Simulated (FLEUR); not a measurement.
# Collinear magnetic orders of Pd/1 ML Co on Pd(111), fcc site, 2 substrate layers with FLEUR

Does Pd/1 ML Co on Pd(111), fcc site, 2 substrate layers prefer parallel or opposed moments?

Program: FLEUR MaX-R8.1. Level of theory: PBE; all-electron FLAPW film, Dirac cores, scalar-relativistic bands. Results are calculated unless marked as measured.

## 1. Set-up

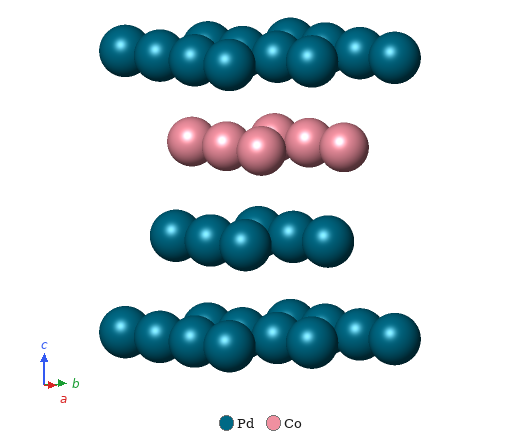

The cell as given, from the side, with the c axis up (palladium blue, cobalt pink). 3×2×1 cells are drawn. Some periodic images of atoms are drawn too.

The cell holds 4 atoms: 3 Pd and 1 Co. Cell: a = 2.753 Å, b = 2.753 Å, c = 20.429 Å, α = 90.0°, β = 90.0°, γ = 120.0°. Pseudomorphic film on a typed substrate lattice, hard-sphere layer spacings, unrelaxed. Vacuum lies along c.

As a file:

```xyz
4
Lattice="2.7528 0.0000 0.0000 -1.3764 2.3840 0.0000 0.0000 0.0000 20.4295" Properties=species:S:1:pos:R:3
Pd    0.0000    0.0000    7.0000
Pd    1.3764    0.7947    9.2476
Co    0.0000    1.5893   11.3385
Pd    0.0000    0.0000   13.4295
```

## 2. Start 1: ferro +

The parallel start comes first: it shows whether parallel moments hold.

inpgen writes inp.xml from crystal.txt; cutoffs, mixing, functional, smearing and local orbitals are then set in the file. The k list default-1 (kpts.xml, not shown) is a Γ-centred 12×12×1 mesh; where the ranks do not divide the number of points, some are split in two of half the weight.

File inp.xml:

```
<?xml version="1.0" encoding="UTF-8" standalone="no"?>
<fleurInput fleurInputVersion="0.39">
   <comment>
      CoPd3
   </comment>
   <calculationSetup>
      <cutoffs Kmax="3.6" Gmax="10.8" GmaxXC="10.8" numbands="0"/>
      <scfLoop itmax="120" minDistance="0.00002" maxIterBroyd="15" imix="Anderson" alpha="0.03" precondParam="0.0" spinf="2.0" sdNocoIR="T"/>
      <coreElectrons ctail="T" frcor="F" kcrel="0" coretail_lmax="0"/>
      <xcFunctional name="pbe" relativisticCorrections="F"/>
      <magnetism jspins="2"/>
      <soc l_soc="F" theta="0.0" phi="0.0" spav="F"/>
      <expertModes spex="0" secvar="F"/>
      <geometryOptimization l_f="F" forcealpha="1.0" forcemix="BFGS" epsdisp="0.00001" epsforce="0.00001"/>
      <ldaU l_linMix="F" mixParam="0.05" spinf="1.0"/>
   </calculationSetup>
   <cell>
      <bzIntegration valenceElectrons="65.0" mode="hist" fermiSmearingEnergy="0.00293995">
         <kPointListSelection listName="default-1"/>
         <xi:include xmlns:xi="http://www.w3.org/2001/XInclude" href="kpts.xml"> </xi:include>
      </bzIntegration>
      <xi:include xmlns:xi="http://www.w3.org/2001/XInclude" href="sym.xml"> </xi:include>
      <filmLattice scale="1.0" dVac="17.67" dTilda="20.17">
         <bravaisMatrixFilm>
            <row-1>    5.2019755482385133    -0.0000004337677346</row-1>
            <row-2>   -2.6009873984606005     4.5050431915226197</row-2>
         </bravaisMatrixFilm>
         <vacuumEnergyParameters vacuum="1" spinUp="-.25" spinDown="-.25"/>
         <vacuumEnergyParameters vacuum="2" spinUp="-.25" spinDown="-.25"/>
      </filmLattice>
   </cell>
   <atomSpecies>
      <species name="Palladium (Pd)" element="Pd" atomicNumber="46">
         <mtSphere radius="2.36" gridPoints="781" logIncrement="0.016"/>
         <atomicCutoffs lmax="8" lnonsphr="6"/>
         <electronConfig flipSpins="F">
            <coreConfig>(1s1/2) (2s1/2) (2p1/2) (2p3/2) (3s1/2) (3p1/2) (3p3/2) (4s1/2) (3d3/2) (3d5/2)</coreConfig>
            <valenceConfig>(4p1/2) (4p3/2) (5s1/2) (4d3/2) (4d5/2)</valenceConfig>
            <stateOccupation state="(5s1/2)" spinUp="0.500000" spinDown="0.500000"/>
            <stateOccupation state="(4d3/2)" spinUp="1.800000" spinDown="1.800000"/>
            <stateOccupation state="(4d5/2)" spinUp="2.700000" spinDown="2.700000"/>
         </electronConfig>
         <energyParameters s="5" p="5" d="4" f="4"/>
         <lo type="SCLO" l="1" n="4" eDeriv="0"/>
      </species>
      <species name="Cobalt (Co2.000" element="Co" atomicNumber="27">
         <mtSphere radius="2.36" gridPoints="781" logIncrement="0.016"/>
         <atomicCutoffs lmax="8" lnonsphr="6"/>
         <electronConfig flipSpins="F">
            <coreConfig>(1s1/2) (2s1/2) (2p1/2) (2p3/2)</coreConfig>
            <valenceConfig>(3s1/2) (3p1/2) (3p3/2) (4s1/2) (3d3/2) (3d5/2)</valenceConfig>
            <stateOccupation state="(3d3/2)" spinUp="1.5" spinDown="1.3"/>
            <stateOccupation state="(3d5/2)" spinUp="3.0" spinDown="1.2"/>
         </electronConfig>
         <energyParameters s="4" p="4" d="3" f="4"/>
         <lo type="SCLO" l="0" n="3" eDeriv="0"/>
         <lo type="SCLO" l="1" n="3" eDeriv="0"/>
      </species>
   </atomSpecies>
   <atomGroups>
      <atomGroup species="Palladium (Pd)">
         <filmPos label="                   1">.0000000000 .0000000000 -6.0749824538</filmPos>
         <force calculate="T" relaxXYZ="TTT"/>
      </atomGroup>
      <atomGroup species="Palladium (Pd)">
         <filmPos label="                   2">-1.000/3.000 1.000/3.000 -1.8275753021</filmPos>
         <force calculate="T" relaxXYZ="TTT"/>
      </atomGroup>
      <atomGroup species="Cobalt (Co2.000">
         <filmPos label="                   3">1.000/3.000 -1.000/3.000 2.1236842728</filmPos>
         <force calculate="T" relaxXYZ="TTT"/>
      </atomGroup>
      <atomGroup species="Palladium (Pd)">
         <filmPos label="                   4">.0000000000 .0000000000 6.0749824538</filmPos>
         <force calculate="T" relaxXYZ="TTT"/>
      </atomGroup>
   </atomGroups>
   <output dos="F" band="F" slice="F">
      <bandDOS minEnergy="-.5*Htr" maxEnergy="0.5*Htr" sigma="0.015" storeEVData="T"/>
      <plotting iplot="0" polar="F">
         <plot TwoD="T" vec1="  1.0  0.0  0.0" vec2="  0.0  1.0  0.0" vec3="  0.0  0.0  1.0" zero="  0.0  0.0 -0.5" file="plot"/>
      </plotting>
      <moessbauerParams electricFieldGradient="F" isomerShift="F" coreHyperfine="F" valenceHyperfine="F"/>
   </output>
</fleurInput>
```

File crystal.txt:

```
CoPd3
&input film=T cartesian=F /
2.75276691184  -0.00000022954  0.00000000000
-1.37638325713  2.38396619112  0.00000000000
0.00000000000  0.00000000000  1.00000000000
1.8897261246
1.0 1.0 1.0

4
46 0.00000000000  0.00000000000  -6.07498245382
46 0.66666666667  0.33333333333  -1.82757530206
27 0.33333333333  0.66666666667  2.12368427282 : 2.000
46 0.00000000000  0.00000000000  6.07498245382

&kpt div1=12 div2=12 div3=1 gamma=T /
```

Command:

```
OMP_NUM_THREADS=1 inpgen -f crystal.txt > inpgen.log  # inp.xml is then edited as shown
OMP_NUM_THREADS=1 mpirun -n 4 fleur_MPI > fleur.log
```

Log:

```text
Welcome to FLEUR        (www.flapw.de)
      MaX-Release 8.1          (www.max-centre.eu)

 ========== k-point set info ==========
 Selected k-point list: default-1
 k-point list type: mesh
 0 x 0 x 0
 Number of k points: 20

 ------------Calculation Setup---------------------------
 Number of MPI-tasks      :            4
 Number of PE/node        :            4
 Number of OMP-threads    :            1
 k-points in parallel     :            4
 pe's per k-point         :            1
 No of k-point loops      :            5
 Eigenvalue solver        :       lapack
 Number of basis functions:          411
 Approximate size of matrices (H+S) per k-point:         0.005 GB
 --------------------------------------------------------
 Iteration:     1   Distance:      47.07090617 me/bohr^3
 Iteration:     2   Distance:      38.55217331 me/bohr^3
 Iteration:     3   Distance:      38.48127986 me/bohr^3
 Iteration:     4   Distance:      30.65099921 me/bohr^3
 Iteration:     5   Distance:      11.34129056 me/bohr^3
 Iteration:     6   Distance:      12.13891797 me/bohr^3
 Iteration:     7   Distance:      10.37455654 me/bohr^3
 Iteration:     8   Distance:      10.99429476 me/bohr^3
 Iteration:     9   Distance:      14.41154020 me/bohr^3
 Iteration:    10   Distance:       6.22706357 me/bohr^3
[... 32 iterations left out ...]
 Iteration:    43   Distance:       0.00020271 me/bohr^3
 Iteration:    44   Distance:       0.00039408 me/bohr^3
 Iteration:    45   Distance:       0.00019827 me/bohr^3
 Iteration:    46   Distance:       0.00022863 me/bohr^3
 Iteration:    47   Distance:       0.00013087 me/bohr^3
 Iteration:    48   Distance:       0.00006975 me/bohr^3
 Iteration:    49   Distance:       0.00006208 me/bohr^3
 Iteration:    50   Distance:       0.00003423 me/bohr^3
 Iteration:    51   Distance:       0.00002670 me/bohr^3
 Iteration:    52   Distance:       0.00001473 me/bohr^3

 ********************************************************************
 Run finished successfully
 Stop message:
   all done
 ********************************************************************

--- out.xml (last complete iteration) ---
<iteration numberForCurrentRun="   52" overallNumber="   52">
         [... left out ...]
         <bandgap value="0.0011439687" units="eV"/>
         <sumValenceSingleParticleEnergies value="-67.8013868036" units="Htr"/>
         <FermiEnergy value="-0.1753743915" units="Htr"/>
         <valenceDensity>
            <mtCharges spin="1">
               <mtCharge atomType="1" total="7.3022601" s="0.1460297" p="3.0704118" d="4.0721921" f="0.0106246"/>
               <mtCharge atomType="2" total="7.4136446" s="0.1558262" p="3.1058363" d="4.1334671" f="0.0145625"/>
               <mtCharge atomType="3" total="9.0160106" s="1.2018897" p="3.1674890" d="4.6288007" f="0.0134031"/>
               <mtCharge atomType="4" total="7.3710109" s="0.1566685" p="3.0747109" d="4.1263568" f="0.0103334"/>
            </mtCharges>
            <mtCharges spin="2">
               <mtCharge atomType="1" total="7.1320190" s="0.1496177" p="3.0720073" d="3.8971050" f="0.0103860"/>
               <mtCharge atomType="2" total="7.0754576" s="0.1602270" p="3.1157944" d="3.7808207" f="0.0148853"/>
               <mtCharge atomType="3" total="6.9149796" s="1.1993647" p="3.1803005" d="2.5171337" f="0.0138227"/>
               <mtCharge atomType="4" total="7.0837309" s="0.1596036" p="3.0791951" d="3.8322069" f="0.0100170"/>
            </mtCharges>
            <spinDependentCharge spin="1" total="33.9134787" interstitial="2.7061643" mtSpheres="31.1029262" vacuum1="0.0543564" vacuum2="0.0500317"/>
            <spinDependentCharge spin="2" total="31.0865217" interstitial="2.7831635" mtSpheres="28.2061870" vacuum1="0.0465621" vacuum2="0.0506091"/>
            <totalCharge value="65.0000003884"/>
         </valenceDensity>
         [... left out ...]
         <allElectronCharges>
            <spinDependentCharge spin="1" total="83.9134787" interstitial="2.7094122" mtSpheres="81.0996682" vacuum1="0.0543615" vacuum2="0.0500367"/>
            <spinDependentCharge spin="2" total="81.0865217" interstitial="2.7864318" mtSpheres="78.2029085" vacuum1="0.0465672" vacuum2="0.0506141"/>
            <totalCharge value="165.0000003519"/>
         </allElectronCharges>
         <magneticMomentsInMTSpheres units="muBohr">
            <globalMagMoment atomType="1" vec="0.00000   0.00000   0.17025"/>
            <localMagMoment atomType="1" vec="0.00000   0.00000   0.17025"/>
            <globalMagMoment atomType="2" vec="0.00000   0.00000   0.33820"/>
            <localMagMoment atomType="2" vec="0.00000   0.00000   0.33820"/>
            <globalMagMoment atomType="3" vec="0.00000   0.00000   2.10103"/>
            <localMagMoment atomType="3" vec="0.00000   0.00000   2.10103"/>
            <globalMagMoment atomType="4" vec="0.00000   0.00000   0.28729"/>
            <localMagMoment atomType="4" vec="0.00000   0.00000   0.28729"/>
         </magneticMomentsInMTSpheres>
         <moessbauerParams unitsHFF="kG" unitsIS="e/bohr^3" unitsEFG="Htr/bohr^2">
         </moessbauerParams>
         <totalEnergy value="   -16534.5749725098" units="Htr">
            <sumOfEigenvalues value="    -9928.3735993324">
               <coreElectrons value="-9860.5722125288"/>
               <valenceElectrons value="-67.8013868036"/>
            </sumOfEigenvalues>
            <densityCoulombPotentialIntegral value="-26513.8276023226"/>
            <densityEffectivePotentialIntegral value="-27155.5060540338"/>
            <chargeDenXCDenIntegral value="-492.2187253209"/>
            <FockExchangeEnergyValence value="0.0000000000"/>
            <FockExchangeEnergyCore value="0.0000000000"/>
            <atomTypeDependentContributions atomType="1">
               <electronNucleiInteractionDifferentMTs value="6102.6753801728"/>
               <MadelungTerm value="-11.3979972552"/>
            </atomTypeDependentContributions>
            <atomTypeDependentContributions atomType="2">
               <electronNucleiInteractionDifferentMTs value="6103.1080900856"/>
               <MadelungTerm value="-10.4656723540"/>
            </atomTypeDependentContributions>
            <atomTypeDependentContributions atomType="3">
               <electronNucleiInteractionDifferentMTs value="1667.3759364997"/>
               <MadelungTerm value="-3.8336191132"/>
            </atomTypeDependentContributions>
            <atomTypeDependentContributions atomType="4">
               <electronNucleiInteractionDifferentMTs value="6102.8471460980"/>
               <MadelungTerm value="-10.8710591504"/>
            </atomTypeDependentContributions>
            <tkbTimesEntropy value="0.0036614360"/>
            <freeEnergy value="-16534.5786339458"/>
            <extrapolationTo0K value="-16534.5768032278"/>
         </totalEnergy>
         <densityConvergence units="me/bohr^3">
            <chargeDensity spin="1" distance="0.0000059360"/>
            <chargeDensity spin="2" distance="0.0000125720"/>
            <overallChargeDensity distance="0.0000147273"/>
            <spinDensity distance="0.0000130266"/>
         </densityConvergence>
      </iteration>
```

Run time: 93 s. Hardware: 4 MPI ranks of Intel Xeon Platinum 8488C (Sapphire Rapids), shared host; peak memory 0.4 GiB.

Spin moment in the muffin-tin sphere by atom:

```csv
atom,spin moment in the muffin-tin sphere (μB)
Pd1,0.17
Pd2,0.34
Co3,2.10
Pd4,0.29
```

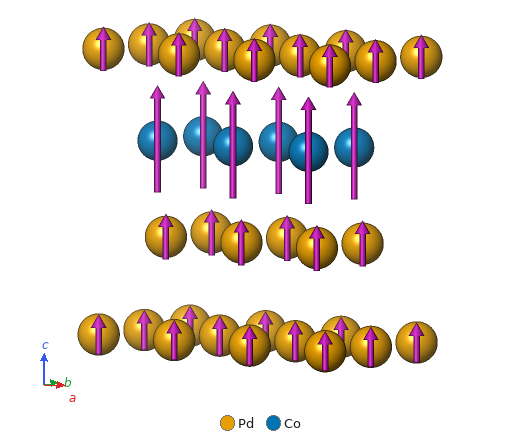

Spin moment in the muffin-tin sphere as arrows, the longest 2.10 μB. Up and down stand for the sign. Arrows give size and sign along the axis of quantisation, drawn up and down the page. Each arrow also spans its atom, so small moments look longer than they are. 3×2×1 cells are drawn. Some periodic images of atoms are drawn too.

Numbers from this step:

```
free energy                                                       : -449928.8056 eV
program's band gap on this mesh (in a metal only a level spacing) : 0.001144 eV
magnetization                                                     : 2.827 μB
final state                                                       : ferromagnetic
```

After 52 cycles the largest moment stands at 2.10 μB.

(Part 1 of 3 ends here.)

[Logs and program files are shortened in this print: banners, set-up blocks, solver, clock and traceback lines can be left out without a mark of their own.]

[Logs are printed without paths, hosts, clocks, repeated set-up lines and the standing remarks that a program may print on its own settings, such as how far it seeks lower states.]

[Hosts, paths, dates, database ids (printed as entryN), source tags and the programs' standing remarks are cut or masked in the printed files.]

[Where a cell is said to come from a database of computed structures, the database is the Materials Project.]
